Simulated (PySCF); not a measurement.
## Run report: C$_{2}$H$_{8}$BrGaO, NMR shielding calculation

- system: C$_{2}$H$_{8}$BrGaO, SMILES C[O+](C)[GaH2-][Br]
- method: GIAO PBE0/pcSseg-1 NMR shielding, non-relativistic, gas phase (PySCF 2.14.0)

Some settings of this run were made unusual or wrong on purpose. The geometry comes from this level: GFN2-xTB, coordinate held. Figures and captions count atoms from 1; the log counts them from 0 in places.

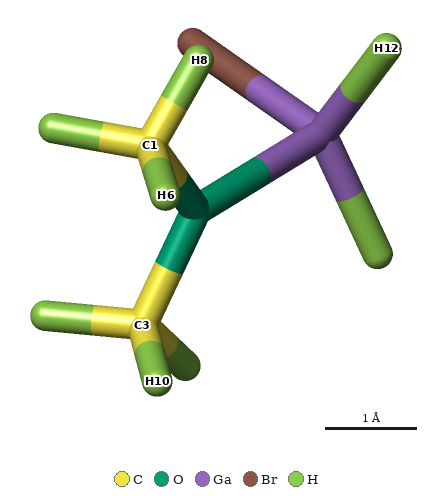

Figure 1. The structure (stick view, seen at a tilt; atoms are numbered from 1 in the order of the input). Sticks mark near contacts. Bond lengths as drawn: Br–Ga 2.27 Å, C–H 1.09 Å, C–O 1.42 Å, Ga–H 1.55 Å and Ga–O 2.16 Å.

### Outcome

```csv
quantity,value
outcome,converged
total energy,−4654.030641 hartree
HOMO,−7.29 eV
LUMO,0.17 eV
dipole moment,5.43 D
"isotropic shielding, C",123.4 ppm
"isotropic shielding, O",326.3 ppm
"isotropic shielding, Ga",1359.2 ppm
"isotropic shielding, Br",2733.8 ppm
"isotropic shielding, H",26.4 to 28.2 ppm
hardware,"1 CPU thread, shared host"
wall time,14 s
peak memory,0.86 GiB
```

### What went wrong

Some settings of this run were drawn to be unusual or wrong; see grid = 0. It converged; results that depend on the unusual settings are not reference values. Spin–orbit coupling is left out, which matters for the heavy atoms.

### Input file
```
{"job": {"kind": "nmr", "xc": "PBE0", "basis": "pcSseg-1", "every": 1, "grid": 0, "pop": false}, "charge": 0, "multiplicity": 1}
C      0.387645     1.460700    -0.097517
O      0.130363     0.068702    -0.146035
C      1.293132    -0.722127    -0.315695
Ga    -1.818144    -0.776627     0.231853
Br    -1.757953    -0.974425     2.495336
H      0.854246     1.794326    -1.029541
H      1.035661     1.702793     0.750419
H     -0.576989     1.955934     0.028684
H      0.966245    -1.763250    -0.343956
H      1.793776    -0.467610    -1.254878
H      1.982241    -0.579145     0.522204
H     -2.650649     0.409006    -0.312178
H     -1.611817    -2.086610    -0.565835
```

The first line tells a small driver script what to run in PySCF; the rest is the geometry in Å.

Run as:
```bash
OMP_NUM_THREADS=1 python <driver script> task.json out
```

### Output
```
final grid: 13096 points
cycle   1  E = -4653.9352564133  dE = -1.474e+00  |g| = 1.201e+00  |ddm| = 3.157e+00
cycle   2  E = -4653.8802858454  dE =  5.497e-02  |g| = 1.226e+00  |ddm| = 1.051e+00
cycle   3  E = -4654.0241431427  dE = -1.439e-01  |g| = 2.270e-01  |ddm| = 7.024e-01
cycle   4  E = -4654.0300446938  dE = -5.902e-03  |g| = 6.532e-02  |ddm| = 1.308e-01
cycle   5  E = -4654.0305909988  dE = -5.463e-04  |g| = 1.909e-02  |ddm| = 4.410e-02
cycle   6  E = -4654.0306406745  dE = -4.968e-05  |g| = 2.236e-03  |ddm| = 1.107e-02
cycle   7  E = -4654.0306411865  dE = -5.119e-07  |g| = 6.979e-04  |ddm| = 3.029e-03
cycle   8  E = -4654.0306413031  dE = -1.166e-07  |g| = 7.149e-05  |ddm| = 1.074e-03
cycle   9  E = -4654.0306413048  dE = -1.719e-09  |g| = 1.534e-05  |ddm| = 1.092e-04
cycle  10  E = -4654.0306413048  dE = -4.911e-11  |g| = 5.356e-06  |ddm| = 1.663e-05
converged SCF energy = -4654.0306413048

GIAO shielding tensors (ppm)
atom      isotropic    diamagn.    paramagn.     s11        s22        s33       span
  0 C      123.442     246.323    -122.881     91.997     94.330    183.999     92.002
  1 O      326.325     400.684     -74.359    295.631    318.281    365.064     69.434
  2 C      123.427     246.242    -122.815     92.015     94.363    183.904     91.889
  3 Ga    1359.154    2637.638   -1278.484   1301.641   1330.889   1444.931    143.290
  4 Br    2733.773    3126.795    -393.022   2357.121   2807.295   3036.903    679.783
  5 H       28.230      29.611      -1.382     24.443     25.251     34.996     10.553
  6 H       28.125      29.852      -1.726     24.082     25.890     34.404     10.322
  7 H       27.369      29.884      -2.515     22.606     26.338     33.164     10.558
  8 H       27.379      29.894      -2.515     22.620     26.341     33.174     10.554
  9 H       28.235      29.602      -1.367     24.443     25.258     35.005     10.562
 10 H       28.135      29.855      -1.720     24.088     25.906     34.411     10.324
 11 H       26.440      28.806      -2.366     19.741     22.033     37.546     17.805
 12 H       26.446      28.815      -2.369     19.732     22.062     37.544     17.812
```

Hardware: one thread of Arm Neoverse V1. The machine was shared with other jobs.
